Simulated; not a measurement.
# Molecular dynamics of Si2H5S (charge +1) (part 1 of 4)

The run: molecular dynamics of Si2H5S, charge +1. Method and program: RKS PBE0-D4/def2-SVPD.

It belongs to a series of runs on one base structure; here: dynamics from the highest image of the converged band. Figures and captions count atoms from 1; the log counts them from 0 in places.

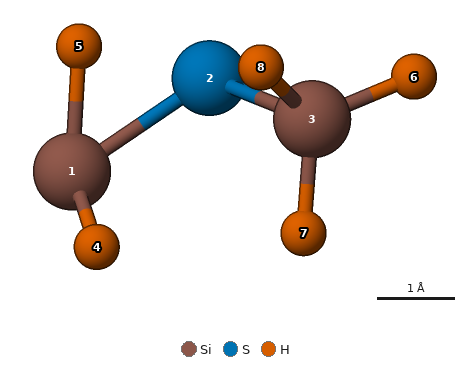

Fig. 1: The structure as given in the input (ball-and-stick view, seen at a tilt; atoms are numbered from 1 in the order of the input). Bond lengths as drawn: H–Si 1.48 to 1.63 Å and S–Si 2.16 to 2.27 Å.

Key numbers:

| quantity | value |
| --- | --- |
| outcome | finished |
| mean temperature over the second half | 995 K |
| trajectory | 200 steps, 100 fs |
| ensemble | nve |
| temperature in the input | 300.0 K |
| time step | 0.5 fs |
| potential energy (last step) | −26644.4593 eV |
| mean-field energy (last step) | −26644.3042 eV |
| largest force (length of the vector) (last step) | 4.923 eV/Å |
| hardware | 2 threads of Arm Neoverse V2, 24 GiB of memory available, shared host |
| wall time | 6.4 min (CPU time 13 min) |
| peak memory | 0.25 GiB |

Notes:

So short a trajectory is not equilibrated.

The input:
```yaml
crystal:
  periodic: [false, false, false]
  atoms:
    - { symbol: Si, position_ang: [-1.354152, 1.456452, -1.075586] }
    - { symbol: S, position_ang: [0.248776, 0.028144, -1.310503] }
    - { symbol: Si, position_ang: [0.651754, -0.997708, 0.672556] }
    - { symbol: H, position_ang: [-1.840244, 1.153281, 0.31864] }
    - { symbol: H, position_ang: [0.186024, 1.766849, -1.509485] }
    - { symbol: H, position_ang: [1.428474, -2.204321, 0.304964] }
    - { symbol: H, position_ang: [-0.728663, -1.230821, 1.169088] }
    - { symbol: H, position_ang: [1.408031, 0.028123, 1.430325] }
total_charge: 1
basis:
  gaussian: { orbitals: def2-SVPD }
hamiltonian:
  xc: pbe0
  dispersion: d4
md:
  timestep: 0.5
  n_steps: 200
  ensemble: nve
  temperature: 300.0
  initial_velocities: maxwell_boltzmann
  seed: 10350
```

Command:
```bash
dft run input.yaml --threads 2 --pin off --max-ram 3072MiB --backend cpu --events-out ev --progress --plain --runs-dir out
```

Output:
```
Engine: dft, aarch64-unknown-linux-gnu
Functional definition: PBE0
  parameter a = 0.25
  parameter kappa = 0.804
  parameter beta = 0.06672455060314922
  exchange = (1 - a)*pbe_x(kappa = kappa, mu = beta*pi^2/3) + a*exact_x
  correlation = pbe_c(beta = beta)
1147 factors; integrals over basis functions are off by at most 3.9e-4 eV
mean field evaluation 1: about -26639.5820 eV, gradient 3.2e1 eV
mean field evaluation 2: about -26625.0462 eV, gradient 6.9e1 eV
mean field evaluation 4: about -26643.5429 eV, gradient 3.9e0 eV
mean field evaluation 8: about -26643.6000 eV, gradient 1.0e-1 eV
mean field -26643.60005550 eV, -979.1342423589 hartree, gradient 3.0e-5 eV, S^2 0.000000; 0 other end points of the search recorded, 0 dependent functions left out
the calculation of the forces begins
reference -26643.60009577 eV, -979.1342438387 hartree; 24, 24 occupied and 91, 91 virtual orbitals, 1147 factors
md step     0: t =     0.00 fs  T =   300.0 K  F+E_penalty+E_count = -26643.75170044 eV  E_kin = 0.232668 eV  conserved = -26643.51903244 eV  (25 SCF iters)
these checks for a lower state are left out or cut short: starts, cluster_reference, orbital_swaps, neighbouring_geometries, increment
1147 factors; integrals over basis functions are off by at most 3.9e-4 eV
mean field evaluation 16: about -26643.5953 eV, gradient 1.0e0 eV
mean field -26643.59675343 eV, -979.1341210101 hartree, gradient 2.7e-5 eV, S^2 0.000000; 0 other end points of the search recorded, 0 dependent functions left out
the calculation of the forces begins
reference -26643.59679372 eV, -979.1341224906 hartree; 24, 24 occupied and 91, 91 virtual orbitals, 1147 factors
md step     1: t =     0.50 fs  T =   295.8 K  F+E_penalty+E_count = -26643.74845032 eV  E_kin = 0.229442 eV  conserved = -26643.51900860 eV  (25 SCF iters)
[... from here on the SCF iterations and repeated set-up lines of each step are left out, up to the last step ...]
md step     2: t =     1.00 fs  T =   283.5 K  F+E_penalty+E_count = -26643.73882319 eV  E_kin = 0.219889 eV  conserved = -26643.51893427 eV  (25 SCF iters)
md step     3: t =     1.50 fs  T =   264.6 K  F+E_penalty+E_count = -26643.72401531 eV  E_kin = 0.205194 eV  conserved = -26643.51882117 eV  (25 SCF iters)
md step     4: t =     2.00 fs  T =   241.3 K  F+E_penalty+E_count = -26643.70584676 eV  E_kin = 0.187163 eV  conserved = -26643.51868369 eV  (25 SCF iters)
md step     5: t =     2.50 fs  T =   216.6 K  F+E_penalty+E_count = -26643.68651804 eV  E_kin = 0.167978 eV  conserved = -26643.51854043 eV  (25 SCF iters)
md step     6: t =     3.00 fs  T =   193.3 K  F+E_penalty+E_count = -26643.66831637 eV  E_kin = 0.149906 eV  conserved = -26643.51841059 eV  (26 SCF iters)
md step     7: t =     3.50 fs  T =   174.1 K  F+E_penalty+E_count = -26643.65330907 eV  E_kin = 0.134997 eV  conserved = -26643.51831239 eV  (26 SCF iters)
md step     8: t =     4.00 fs  T =   160.9 K  F+E_penalty+E_count = -26643.64305701 eV  E_kin = 0.124797 eV  conserved = -26643.51825991 eV  (26 SCF iters)
md step     9: t =     4.50 fs  T =   154.9 K  F+E_penalty+E_count = -26643.63839328 eV  E_kin = 0.120133 eV  conserved = -26643.51826067 eV  (25 SCF iters)
md step    10: t =     5.00 fs  T =   156.0 K  F+E_penalty+E_count = -26643.63930666 eV  E_kin = 0.120993 eV  conserved = -26643.51831391 eV  (26 SCF iters)
md step    11: t =     5.50 fs  T =   163.2 K  F+E_penalty+E_count = -26643.64495611 eV  E_kin = 0.126546 eV  conserved = -26643.51840966 eV  (26 SCF iters)
md step    12: t =     6.00 fs  T =   174.4 K  F+E_penalty+E_count = -26643.65382342 eV  E_kin = 0.135291 eV  conserved = -26643.51853217 eV  (26 SCF iters)
md step    13: t =     6.50 fs  T =   187.4 K  F+E_penalty+E_count = -26643.66397346 eV  E_kin = 0.145314 eV  conserved = -26643.51865927 eV  (25 SCF iters)
md step    14: t =     7.00 fs  T =   199.4 K  F+E_penalty+E_count = -26643.67339209 eV  E_kin = 0.154623 eV  conserved = -26643.51876954 eV  (26 SCF iters)
md step    15: t =     7.50 fs  T =   208.2 K  F+E_penalty+E_count = -26643.68033278 eV  E_kin = 0.161490 eV  conserved = -26643.51884294 eV  (26 SCF iters)
md step    16: t =     8.00 fs  T =   212.4 K  F+E_penalty+E_count = -26643.68362700 eV  E_kin = 0.164761 eV  conserved = -26643.51886575 eV  (26 SCF iters)
md step    17: t =     8.50 fs  T =   211.5 K  F+E_penalty+E_count = -26643.68289911 eV  E_kin = 0.164067 eV  conserved = -26643.51883246 eV  (26 SCF iters)
md step    18: t =     9.00 fs  T =   206.2 K  F+E_penalty+E_count = -26643.67864738 eV  E_kin = 0.159899 eV  conserved = -26643.51874842 eV  (26 SCF iters)
md step    19: t =     9.50 fs  T =   198.0 K  F+E_penalty+E_count = -26643.67216141 eV  E_kin = 0.153533 eV  conserved = -26643.51862869 eV  (26 SCF iters)
md step    20: t =    10.00 fs  T =   189.3 K  F+E_penalty+E_count = -26643.66528227 eV  E_kin = 0.146786 eV  conserved = -26643.51849647 eV  (26 SCF iters)
md step    21: t =    10.50 fs  T =   182.7 K  F+E_penalty+E_count = -26643.66004370 eV  E_kin = 0.141667 eV  conserved = -26643.51837713 eV  (26 SCF iters)
md step    22: t =    11.00 fs  T =   180.5 K  F+E_penalty+E_count = -26643.65828015 eV  E_kin = 0.139989 eV  conserved = -26643.51829145 eV  (26 SCF iters)
md step    23: t =    11.50 fs  T =   184.5 K  F+E_penalty+E_count = -26643.66130705 eV  E_kin = 0.143058 eV  conserved = -26643.51824923 eV  (26 SCF iters)
md step    24: t =    12.00 fs  T =   195.4 K  F+E_penalty+E_count = -26643.66976854 eV  E_kin = 0.151521 eV  conserved = -26643.51824715 eV  (26 SCF iters)
md step    25: t =    12.50 fs  T =   213.3 K  F+E_penalty+E_count = -26643.68369324 eV  E_kin = 0.165423 eV  conserved = -26643.51827012 eV  (26 SCF iters)
md step    26: t =    13.00 fs  T =   237.8 K  F+E_penalty+E_count = -26643.70273005 eV  E_kin = 0.184434 eV  conserved = -26643.51829618 eV  (26 SCF iters)
md step    27: t =    13.50 fs  T =   268.4 K  F+E_penalty+E_count = -26643.72647872 eV  E_kin = 0.208173 eV  conserved = -26643.51830572 eV  (25 SCF iters)
md step    28: t =    14.00 fs  T =   305.0 K  F+E_penalty+E_count = -26643.75479680 eV  E_kin = 0.236509 eV  conserved = -26643.51828752 eV  (26 SCF iters)
md step    29: t =    14.50 fs  T =   347.8 K  F+E_penalty+E_count = -26643.78798713 eV  E_kin = 0.269745 eV  conserved = -26643.51824245 eV  (25 SCF iters)
md step    30: t =    15.00 fs  T =   397.9 K  F+E_penalty+E_count = -26643.82680417 eV  E_kin = 0.308619 eV  conserved = -26643.51818489 eV  (26 SCF iters)
md step    31: t =    15.50 fs  T =   456.6 K  F+E_penalty+E_count = -26643.87225593 eV  E_kin = 0.354113 eV  conserved = -26643.51814330 eV  (26 SCF iters)
md step    32: t =    16.00 fs  T =   524.8 K  F+E_penalty+E_count = -26643.92520188 eV  E_kin = 0.407043 eV  conserved = -26643.51815858 eV  (26 SCF iters, 3 dispersion substeps)
md step    33: t =    16.50 fs  T =   602.8 K  F+E_penalty+E_count = -26643.98577284 eV  E_kin = 0.467495 eV  conserved = -26643.51827804 eV  (26 SCF iters, 3 dispersion substeps)
md step    34: t =    17.00 fs  T =   688.7 K  F+E_penalty+E_count = -26644.05269389 eV  E_kin = 0.534147 eV  conserved = -26643.51854655 eV  (26 SCF iters, 3 dispersion substeps)
md step    35: t =    17.50 fs  T =   778.4 K  F+E_penalty+E_count = -26644.12267844 eV  E_kin = 0.603698 eV  conserved = -26643.51898042 eV  (26 SCF iters, 3 dispersion substeps)
md step    36: t =    18.00 fs  T =   864.8 K  F+E_penalty+E_count = -26644.19024967 eV  E_kin = 0.670716 eV  conserved = -26643.51953328 eV  (25 SCF iters, 3 dispersion substeps)
md step    37: t =    18.50 fs  T =   939.3 K  F+E_penalty+E_count = -26644.24850377 eV  E_kin = 0.728449 eV  conserved = -26643.52005496 eV  (25 SCF iters, 3 dispersion substeps)
md step    38: t =    19.00 fs  T =   994.2 K  F+E_penalty+E_count = -26644.29132880 eV  E_kin = 0.771037 eV  conserved = -26643.52029180 eV  (25 SCF iters, 3 dispersion substeps)
md step    39: t =    19.50 fs  T =  1027.7 K  F+E_penalty+E_count = -26644.31700687 eV  E_kin = 0.797030 eV  conserved = -26643.51997674 eV  (25 SCF iters, 3 dispersion substeps)
md step    40: t =    20.00 fs  T =  1047.9 K  F+E_penalty+E_count = -26644.33176361 eV  E_kin = 0.812711 eV  conserved = -26643.51905217 eV  (26 SCF iters, 3 dispersion substeps)
md step    41: t =    20.50 fs  T =  1073.0 K  F+E_penalty+E_count = -26644.35011094 eV  E_kin = 0.832212 eV  conserved = -26643.51789907 eV  (24 SCF iters, 3 dispersion substeps)
md step    42: t =    21.00 fs  T =  1124.1 K  F+E_penalty+E_count = -26644.38905387 eV  E_kin = 0.871794 eV  conserved = -26643.51725959 eV  (24 SCF iters, 3 dispersion substeps)
md step    43: t =    21.50 fs  T =  1211.9 K  F+E_penalty+E_count = -26644.45762572 eV  E_kin = 0.939916 eV  conserved = -26643.51770940 eV  (24 SCF iters, 3 dispersion substeps)
md step    44: t =    22.00 fs  T =  1328.1 K  F+E_penalty+E_count = -26644.54911459 eV  E_kin = 1.029998 eV  conserved = -26643.51911636 eV  (24 SCF iters, 3 dispersion substeps)
md step    45: t =    22.50 fs  T =  1447.2 K  F+E_penalty+E_count = -26644.64309709 eV  E_kin = 1.122364 eV  conserved = -26643.52073353 eV  (23 SCF iters, 3 dispersion substeps)
md step    46: t =    23.00 fs  T =  1539.7 K  F+E_penalty+E_count = -26644.71596031 eV  E_kin = 1.194145 eV  conserved = -26643.52181548 eV  (23 SCF iters, 3 dispersion substeps)
md step    47: t =    23.50 fs  T =  1585.3 K  F+E_penalty+E_count = -26644.75159144 eV  E_kin = 1.229517 eV  conserved = -26643.52207432 eV  (24 SCF iters, 3 dispersion substeps)
md step    48: t =    24.00 fs  T =  1578.4 K  F+E_penalty+E_count = -26644.74581838 eV  E_kin = 1.224162 eV  conserved = -26643.52165633 eV  (24 SCF iters, 3 dispersion substeps)
md step    49: t =    24.50 fs  T =  1526.3 K  F+E_penalty+E_count = -26644.70459548 eV  E_kin = 1.183714 eV  conserved = -26643.52088118 eV  (24 SCF iters, 3 dispersion substeps)
md step    50: t =    25.00 fs  T =  1443.4 K  F+E_penalty+E_count = -26644.63944538 eV  E_kin = 1.119407 eV  conserved = -26643.52003794 eV  (25 SCF iters, 3 dispersion substeps)
md step    51: t =    25.50 fs  T =  1345.9 K  F+E_penalty+E_count = -26644.56316019 eV  E_kin = 1.043854 eV  conserved = -26643.51930592 eV  (25 SCF iters, 3 dispersion substeps)
md step    52: t =    26.00 fs  T =  1248.5 K  F+E_penalty+E_count = -26644.48702473 eV  E_kin = 0.968265 eV  conserved = -26643.51875981 eV  (25 SCF iters, 3 dispersion substeps)
md step    53: t =    26.50 fs  T =  1162.0 K  F+E_penalty+E_count = -26644.41957636 eV  E_kin = 0.901171 eV  conserved = -26643.51840524 eV  (25 SCF iters, 3 dispersion substeps)
md step    54: t =    27.00 fs  T =  1093.7 K  F+E_penalty+E_count = -26644.36644310 eV  E_kin = 0.848234 eV  conserved = -26643.51820895 eV  (25 SCF iters, 3 dispersion substeps)
md step    55: t =    27.50 fs  T =  1047.8 K  F+E_penalty+E_count = -26644.33078618 eV  E_kin = 0.812659 eV  conserved = -26643.51812689 eV  (26 SCF iters, 3 dispersion substeps)
md step    56: t =    28.00 fs  T =  1026.1 K  F+E_penalty+E_count = -26644.31394485 eV  E_kin = 0.795824 eV  conserved = -26643.51812055 eV  (26 SCF iters, 3 dispersion substeps)
md step    57: t =    28.50 fs  T =  1028.7 K  F+E_penalty+E_count = -26644.31600980 eV  E_kin = 0.797841 eV  conserved = -26643.51816887 eV  (26 SCF iters, 3 dispersion substeps)
md step    58: t =    29.00 fs  T =  1054.6 K  F+E_penalty+E_count = -26644.33614853 eV  E_kin = 0.817876 eV  conserved = -26643.51827220 eV  (25 SCF iters, 3 dispersion substeps)
md step    59: t =    29.50 fs  T =  1101.3 K  F+E_penalty+E_count = -26644.37261007 eV  E_kin = 0.854158 eV  conserved = -26643.51845254 eV  (25 SCF iters, 3 dispersion substeps)
md step    60: t =    30.00 fs  T =  1165.2 K  F+E_penalty+E_count = -26644.42241253 eV  E_kin = 0.903664 eV  conserved = -26643.51874850 eV  (25 SCF iters, 3 dispersion substeps)
md step    61: t =    30.50 fs  T =  1239.9 K  F+E_penalty+E_count = -26644.48079461 eV  E_kin = 0.961588 eV  conserved = -26643.51920614 eV  (25 SCF iters, 3 dispersion substeps)
md step    62: t =    31.00 fs  T =  1316.1 K  F+E_penalty+E_count = -26644.54059449 eV  E_kin = 1.020738 eV  conserved = -26643.51985691 eV  (24 SCF iters, 3 dispersion substeps)
md step    63: t =    31.50 fs  T =  1381.2 K  F+E_penalty+E_count = -26644.59188310 eV  E_kin = 1.071198 eV  conserved = -26643.52068508 eV  (25 SCF iters, 3 dispersion substeps)
md step    64: t =    32.00 fs  T =  1419.4 K  F+E_penalty+E_count = -26644.62239929 eV  E_kin = 1.100831 eV  conserved = -26643.52156814 eV  (25 SCF iters, 3 dispersion substeps)
md step    65: t =    32.50 fs  T =  1415.0 K  F+E_penalty+E_count = -26644.61962514 eV  E_kin = 1.097408 eV  conserved = -26643.52221680 eV  (25 SCF iters, 3 dispersion substeps)
md step    66: t =    33.00 fs  T =  1357.8 K  F+E_penalty+E_count = -26644.57526919 eV  E_kin = 1.053083 eV  conserved = -26643.52218658 eV  (25 SCF iters, 3 dispersion substeps)
md step    67: t =    33.50 fs  T =  1251.6 K  F+E_penalty+E_count = -26644.49177679 eV  E_kin = 0.970702 eV  conserved = -26643.52107494 eV  (25 SCF iters, 3 dispersion substeps)
md step    68: t =    34.00 fs  T =  1120.1 K  F+E_penalty+E_count = -26644.38768219 eV  E_kin = 0.868717 eV  conserved = -26643.51896502 eV  (25 SCF iters, 3 dispersion substeps)
md step    69: t =    34.50 fs  T =  1004.1 K  F+E_penalty+E_count = -26644.29551144 eV  E_kin = 0.778736 eV  conserved = -26643.51677545 eV  (25 SCF iters, 3 dispersion substeps)
md step    70: t =    35.00 fs  T =   943.9 K  F+E_penalty+E_count = -26644.24793306 eV  E_kin = 0.732077 eV  conserved = -26643.51585573 eV  (24 SCF iters, 3 dispersion substeps)
md step    71: t =    35.50 fs  T =   956.3 K  F+E_penalty+E_count = -26644.25846783 eV  E_kin = 0.741631 eV  conserved = -26643.51683700 eV  (24 SCF iters, 3 dispersion substeps)
md step    72: t =    36.00 fs  T =  1023.2 K  F+E_penalty+E_count = -26644.31257964 eV  E_kin = 0.793580 eV  conserved = -26643.51900003 eV  (25 SCF iters, 3 dispersion substeps)
md step    73: t =    36.50 fs  T =  1104.6 K  F+E_penalty+E_count = -26644.37765225 eV  E_kin = 0.856650 eV  conserved = -26643.52100203 eV  (25 SCF iters, 3 dispersion substeps)
md step    74: t =    37.00 fs  T =  1160.8 K  F+E_penalty+E_count = -26644.42224134 eV  E_kin = 0.900254 eV  conserved = -26643.52198685 eV  (25 SCF iters, 3 dispersion substeps)
md step    75: t =    37.50 fs  T =  1169.8 K  F+E_penalty+E_count = -26644.42918771 eV  E_kin = 0.907276 eV  conserved = -26643.52191157 eV  (25 SCF iters, 3 dispersion substeps)
md step    76: t =    38.00 fs  T =  1129.6 K  F+E_penalty+E_count = -26644.39723928 eV  E_kin = 0.876062 eV  conserved = -26643.52117709 eV  (25 SCF iters, 3 dispersion substeps)
md step    77: t =    38.50 fs  T =  1051.5 K  F+E_penalty+E_count = -26644.33573618 eV  E_kin = 0.815523 eV  conserved = -26643.52021316 eV  (24 SCF iters, 3 dispersion substeps)
md step    78: t =    39.00 fs  T =   952.8 K  F+E_penalty+E_count = -26644.25829086 eV  E_kin = 0.738988 eV  conserved = -26643.51930322 eV  (25 SCF iters, 3 dispersion substeps)
md step    79: t =    39.50 fs  T =   850.7 K  F+E_penalty+E_count = -26644.17833963 eV  E_kin = 0.659758 eV  conserved = -26643.51858124 eV  (25 SCF iters, 3 dispersion substeps)
md step    80: t =    40.00 fs  T =   759.2 K  F+E_penalty+E_count = -26644.10686043 eV  E_kin = 0.588778 eV  conserved = -26643.51808278 eV  (25 SCF iters, 3 dispersion substeps)
md step    81: t =    40.50 fs  T =   688.3 K  F+E_penalty+E_count = -26644.05160161 eV  E_kin = 0.533807 eV  conserved = -26643.51779440 eV  (25 SCF iters, 3 dispersion substeps)
md step    82: t =    41.00 fs  T =   644.0 K  F+E_penalty+E_count = -26644.01714233 eV  E_kin = 0.499462 eV  conserved = -26643.51768059 eV  (27 SCF iters, 3 dispersion substeps)
md step    83: t =    41.50 fs  T =   628.8 K  F+E_penalty+E_count = -26644.00533981 eV  E_kin = 0.487637 eV  conserved = -26643.51770328 eV  (26 SCF iters, 3 dispersion substeps)
md step    84: t =    42.00 fs  T =   642.2 K  F+E_penalty+E_count = -26644.01587186 eV  E_kin = 0.498040 eV  conserved = -26643.51783184 eV  (25 SCF iters, 3 dispersion substeps)
md step    85: t =    42.50 fs  T =   681.6 K  F+E_penalty+E_count = -26644.04668827 eV  E_kin = 0.528636 eV  conserved = -26643.51805268 eV  (25 SCF iters, 3 dispersion substeps)
md step    86: t =    43.00 fs  T =   742.5 K  F+E_penalty+E_count = -26644.09423341 eV  E_kin = 0.575860 eV  conserved = -26643.51837331 eV  (26 SCF iters, 3 dispersion substeps)
md step    87: t =    43.50 fs  T =   818.2 K  F+E_penalty+E_count = -26644.15338311 eV  E_kin = 0.634565 eV  conserved = -26643.51881852 eV  (25 SCF iters, 3 dispersion substeps)
md step    88: t =    44.00 fs  T =   899.7 K  F+E_penalty+E_count = -26644.21715329 eV  E_kin = 0.697737 eV  conserved = -26643.51941617 eV  (25 SCF iters, 3 dispersion substeps)
md step    89: t =    44.50 fs  T =   975.1 K  F+E_penalty+E_count = -26644.27640851 eV  E_kin = 0.756240 eV  conserved = -26643.52016853 eV  (25 SCF iters, 3 dispersion substeps)
md step    90: t =    45.00 fs  T =  1030.3 K  F+E_penalty+E_count = -26644.32003882 eV  E_kin = 0.799041 eV  conserved = -26643.52099812 eV  (25 SCF iters, 3 dispersion substeps)
md step    91: t =    45.50 fs  T =  1050.4 K  F+E_penalty+E_count = -26644.33637163 eV  E_kin = 0.814686 eV  conserved = -26643.52168548 eV  (24 SCF iters, 3 dispersion substeps)
md step    92: t =    46.00 fs  T =  1024.8 K  F+E_penalty+E_count = -26644.31665068 eV  E_kin = 0.794800 eV  conserved = -26643.52185035 eV  (25 SCF iters, 3 dispersion substeps)
md step    93: t =    46.50 fs  T =   953.6 K  F+E_penalty+E_count = -26644.26067199 eV  E_kin = 0.739593 eV  conserved = -26643.52107937 eV  (25 SCF iters, 3 dispersion substeps)
md step    94: t =    47.00 fs  T =   855.0 K  F+E_penalty+E_count = -26644.18239120 eV  E_kin = 0.663094 eV  conserved = -26643.51929765 eV  (25 SCF iters, 3 dispersion substeps)
md step    95: t =    47.50 fs  T =   764.5 K  F+E_penalty+E_count = -26644.11010871 eV  E_kin = 0.592933 eV  conserved = -26643.51717564 eV  (24 SCF iters, 3 dispersion substeps)
md step    96: t =    48.00 fs  T =   722.0 K  F+E_penalty+E_count = -26644.07596727 eV  E_kin = 0.559990 eV  conserved = -26643.51597755 eV  (24 SCF iters, 3 dispersion substeps)
md step    97: t =    48.50 fs  T =   749.3 K  F+E_penalty+E_count = -26644.09768302 eV  E_kin = 0.581105 eV  conserved = -26643.51657807 eV  (25 SCF iters, 3 dispersion substeps)
md step    98: t =    49.00 fs  T =   835.1 K  F+E_penalty+E_count = -26644.16630020 eV  E_kin = 0.647705 eV  conserved = -26643.51859523 eV  (25 SCF iters, 3 dispersion substeps)
md step    99: t =    49.50 fs  T =   942.3 K  F+E_penalty+E_count = -26644.25157970 eV  E_kin = 0.730813 eV  conserved = -26643.52076655 eV  (25 SCF iters, 3 dispersion substeps)
```
